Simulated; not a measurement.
## HfN: 5 runs along one coordinate

System: HfN (P6/mmm, 2 atoms in the cell).
Method: Kohn-Sham DFT of a periodic cell, PBE, built-in PAW, no spin polarisation.

The 5 runs differ only in the geometry, by an even scaling of the cell at fixed fractional positions. The structure was built on a prototype by a generator; it need not be a known phase.

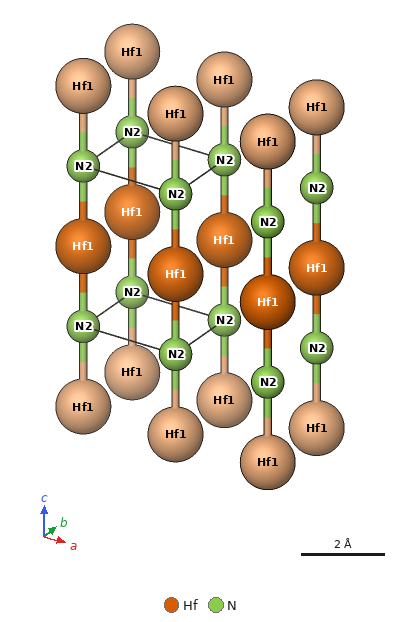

Figure 1. The structure of run 3 (ball-and-stick view of the cell of the calculation, repeated 2 × 1 × 1, seen slightly off an axis; neighbours outside the cell are drawn fainter; atoms are numbered from 1 in the order of the input).

### Input of run 3
```yaml
crystal:
  lattice:
    - [3.4559471527, 0.0, 0.0]
    - [-1.7279685432, 2.992930905, 0.0]
    - [0.0, 0.0, 3.9961109649]
  atoms:
    - { symbol: Hf, position: [0.0, 0.0, 0.5] }
    - { symbol: "N", position: [0.0, 0.0, 0.0] }
hamiltonian:
  xc: pbe
  pseudopotentials: { kind: paw }
kpoints:
  mp_grid: { grid: [9, 9, 7] }
scf:
  occupations: { method: fermi_dirac, width: 0.05 }
output:
  forces: true
  stress: true
  eigenvalues: true
```

Command:
```bash
dft run input.yaml --threads 2 --pin off --max-ram 5632MiB --backend cpu --events-out ev --progress --plain --runs-dir out
```

Run 4 differs from it as follows:
```diff
-    - [3.4559471527, 0.0, 0.0]
-    - [-1.7279685432, 2.992930905, 0.0]
-    - [0.0, 0.0, 3.9961109649]
+    - [3.4783889968, 0.0, 0.0]
+    - [-1.7391894326, 3.0123660658, 0.0]
+    - [0.0, 0.0, 4.0220604645]
```

### Results, with one run withheld

| run | volume per atom (Å³) | free energy per atom, from the lowest run given (meV) | pressure (GPa) |
| --- | --- | --- | --- |
| 1 | 19.451 | 13.85 | 5.59 |
| 2 | 19.856 | 3.13 | 2.93 |
| 3 | 20.667 | 0.00 | −1.48 |
| 4 | 21.072 | ? | ? |
| 5 | 21.477 | 16.20 | −4.80 |

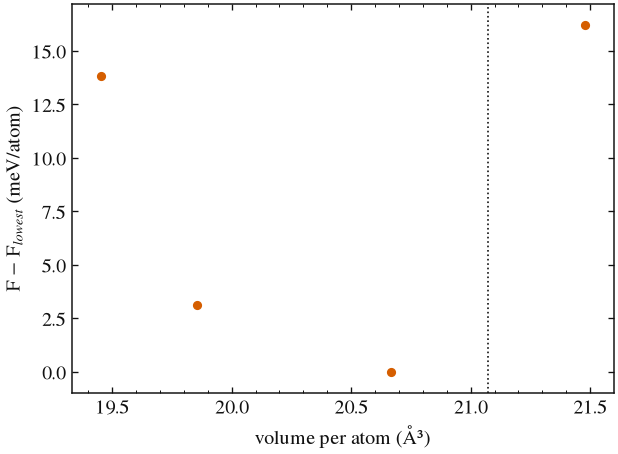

Figure 2. Free energy per atom of the runs given; the dotted line marks run 4.

What should run 4 give?

A quadratic polynomial in V^(−2/3) (the Birch–Murnaghan form), fitted to the 4 runs given, misses them by at most 0.17 meV per atom. With x = V^(−2/3) − 0.13421 Å⁻², it reads F = −1.3502 + 333.11 x + 8.3779e+05 x² (meV per atom). At run 4 it gives 5.83 meV per atom, and the run itself gives 5.99. The slope of the fit gives a pressure −dF/dV of −3.27 GPa there, and the run prints −3.24 GPa. The fit has its minimum at 20.384 Å³ per atom, where V d²F/dV² gives 105 GPa. Cell shape and fractional positions are held, so this is the stiffness under even scaling; the relaxed bulk modulus wasn't computed and can be far lower in a crystal of layers, chains or molecules like this one.

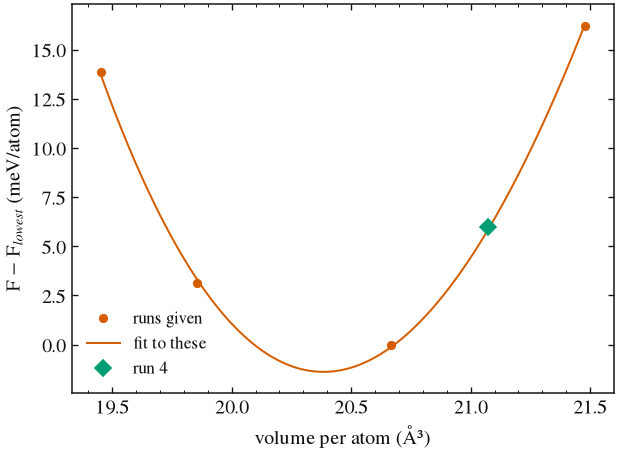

Figure 3. The fit and the withheld run.

### Output, shortened to warnings, some set-up lines, iterations and results (run 4)
```
Warning: crystal.lattice, of which some number shows no typed digit to judge by, misses the space group found at crystal.symmetry.tolerance 1.0e-5 by more than rounding, which is why this is a warning: the operation that it misses by the most changes a squared length by the fraction 5.80e-6, and from 1e-6 on that is taken for a strain and not for rounding. The run uses the lattice that is a …
Basis set: ecut = 420 eV, 811 PW (Γ), exchange–correlation on 48×48×54 points (8 copies of the dense FFT grid, shifted against one another)
Symmetry: 24 space group operations
k-points: 48 of 567
Initial density: superposition of atomic densities (neutral atoms: chi_scale 0, normalization atom), corrected by the library's trained network
[...]
SCF iter   1: F=—  HF=-16104.147936 eV  |F-HF|=—  |Δ(HF+E_count)|=         —  Δρ=1.80e-2  dr2=2.53e-1  ethr=1.77e-3  ⟨swp⟩=4.2  Hψ=3715  notcnv=0
SCF iter   2: F=—  HF=-16104.118831 eV  |F-HF|=—  |Δ(HF+E_count)|=   2.91e-2  Δρ=2.89e-3  dr2=4.28e-3  ethr=8.15e-4  ⟨swp⟩=1.8  Hψ=1410  notcnv=0
SCF iter   3: F=—  HF=-16104.120439 eV  |F-HF|=—  |Δ(HF+E_count)|=   1.61e-3  Δρ=1.57e-3  dr2=7.38e-4  ethr=1.38e-5  ⟨swp⟩=2.0  Hψ=1839  notcnv=0  defer=1
SCF iter   4: F=—  HF=-16104.118980 eV  |F-HF|=—  |Δ(HF+E_count)|=   1.46e-3  Δρ=4.77e-4  dr2=8.28e-5  ethr=2.38e-6  ⟨swp⟩=2.0  Hψ=1693  notcnv=0  defer=1
SCF iter   5: F=—  HF=-16104.119074 eV  |F-HF|=—  |Δ(HF+E_count)|=   9.47e-5  Δρ=6.07e-5  dr2=1.07e-6  ethr=2.67e-7  ⟨swp⟩=2.2  Hψ=1620  notcnv=0  defer=1
SCF iter   6: F=-16104.119075 eV  HF=-16104.119075 eV  |F-HF|=5.45e-9  |Δ(HF+E_count)|=   1.22e-6  Δρ=1.09e-5  dr2=4.60e-8  ethr=3.23e-10  ⟨swp⟩=5.9  Hψ=4325  notcnv=0
SCF 1 converged in 6 iterations: F = -16104.119075 eV  dr2 = 4.60e-8
SCF converged after 6 iterations
Free energy (F): -16104.119075 eV
Harris-Foulkes:  -16104.119075 eV  (|F-HF|=5.45e-9)
Internal energy: -16104.105838 eV  (E = F + TS)
E sigma→0 (E₀):  -16104.112457 eV
Entropy (-TS):   -0.013237 eV (-6.618 meV/atom)
Fermi energy:    9.952475 eV
--- Per-component energies (eV) ---
  E_band       = -195.625347
  E_kinetic    = 546.310703
  E_local      = -6760.960054  (includes V_loc(G=0)·N_el)
  E_nonlocal   = -1197.046072
  E_hartree    = 3075.046022
  E_xc         = -356.740496
  E_vxc        = -337.807627  (∫ρ·V_xc dr)
  E_paw        = -7054.420546  (= ΣΔE_a)
  E_vpaw       = 1403.788268  (= ΣTr[D̂ρ^β])
  E_aug_tail   = 0.000090  (compensation charges beyond the density's cutoff)
  E_ewald      = -4356.295487
  E_smearing   = -0.013237  (= −TS)
  E_closure    = 0.000000  (closes the sum)
  Σ components = -16104.119075   (vs F -16104.119075, Δ=0.00e0)
--- Forces (eV/Å), atoms counted from 1 ---
  atom   1  Hf     0.00000000    -0.00000000     0.00000000
  atom   2  N      0.00000000    -0.00000000     0.00000000
  max |Σ_I F_I| component: 1.33e-31 eV/Å
--- Stress (GPa, compression-positive) ---
       -1.025043      -0.000000       0.000000
       -0.000000      -1.025043       0.000000
        0.000000       0.000000      -7.666181
  P = ⅓ Tr σ = -3.2388 GPa (-32.388 kbar)
```

Warnings of the run: the structure was made exactly symmetric. Spin–orbit coupling is left out, which matters for Hf. The cell holds an odd number of electrons but the run has no spin polarisation, so it comes out as a metal.
